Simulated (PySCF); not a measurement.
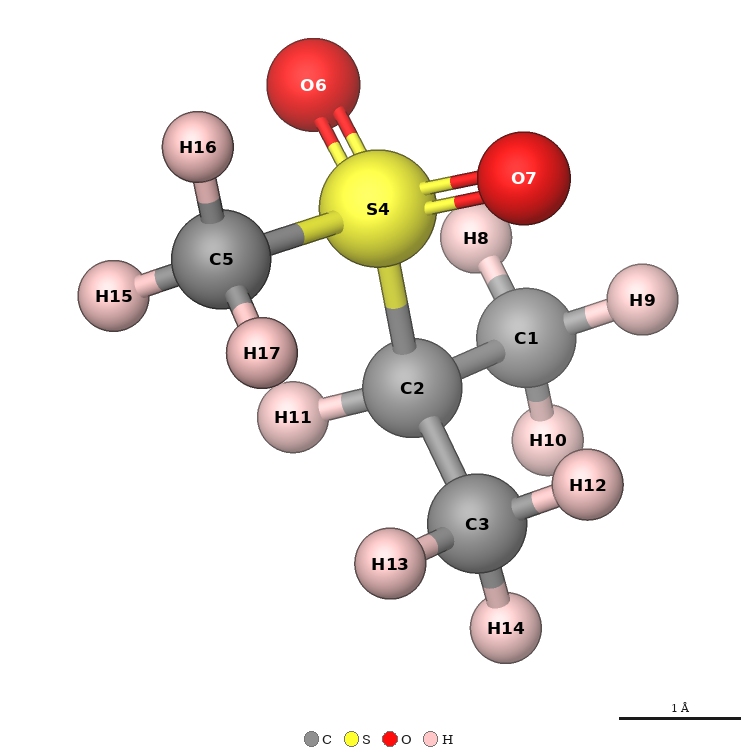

Orthographic view. Depth is shown by fading: the farther an atom, the more it takes the colour of the background. Computed geometry: PBE0-D3(BJ)/def2-SVP optimisation. No frequency run is at hand to confirm it as a minimum.

Write a MOL file (V2000) with the atoms in numerical order, bonds sorted by atom number with the orders drawn, and coordinates in the frame of the picture: x right, y up, z towards the viewer, origin at the mean position.

```
C4H10O2S
                    3D

 17 16  0  0  0  0  0  0  0  0999 V2000
    1.0200    0.0500   -1.7300 C   0  0  0  0  0  0  0  0  0  0  0  0
    0.0700   -0.3700   -0.6200 C   0  0  0  0  0  0  0  0  0  0  0  0
    0.6100   -1.4900    0.2400 C   0  0  0  0  0  0  0  0  0  0  0  0
   -0.2200    1.1300    0.3800 S   0  0  0  0  0  0  0  0  0  0  0  0
   -1.5200    0.7000    1.5200 C   0  0  0  0  0  0  0  0  0  0  0  0
   -0.7500    2.1500   -0.5100 O   0  0  0  0  0  0  0  0  0  0  0  0
    1.0000    1.3800    1.1600 O   0  0  0  0  0  0  0  0  0  0  0  0
    0.6000    0.8800   -2.3100 H   0  0  0  0  0  0  0  0  0  0  0  0
    1.9800    0.3700   -1.3100 H   0  0  0  0  0  0  0  0  0  0  0  0
    1.1900   -0.8000   -2.4100 H   0  0  0  0  0  0  0  0  0  0  0  0
   -0.9200   -0.6100   -1.0300 H   0  0  0  0  0  0  0  0  0  0  0  0
    1.5300   -1.1700    0.7500 H   0  0  0  0  0  0  0  0  0  0  0  0
   -0.1100   -1.8300    1.0000 H   0  0  0  0  0  0  0  0  0  0  0  0
    0.8500   -2.3600   -0.3900 H   0  0  0  0  0  0  0  0  0  0  0  0
   -2.4200    0.4000    0.9700 H   0  0  0  0  0  0  0  0  0  0  0  0
   -1.7100    1.6400    2.0700 H   0  0  0  0  0  0  0  0  0  0  0  0
   -1.1800   -0.0800    2.2200 H   0  0  0  0  0  0  0  0  0  0  0  0
  1  2  1  0
  1  8  1  0
  1  9  1  0
  1 10  1  0
  2  3  1  0
  2  4  1  0
  2 11  1  0
  3 12  1  0
  3 13  1  0
  3 14  1  0
  4  5  1  0
  4  6  2  0
  4  7  2  0
  5 15  1  0
  5 16  1  0
  5 17  1  0
M  END
```

The PBE0-D3(BJ)/def2-SVP geometry optimisation behind this (17 atoms in its input) took 98 s of wall time on one thread (processor not recorded).
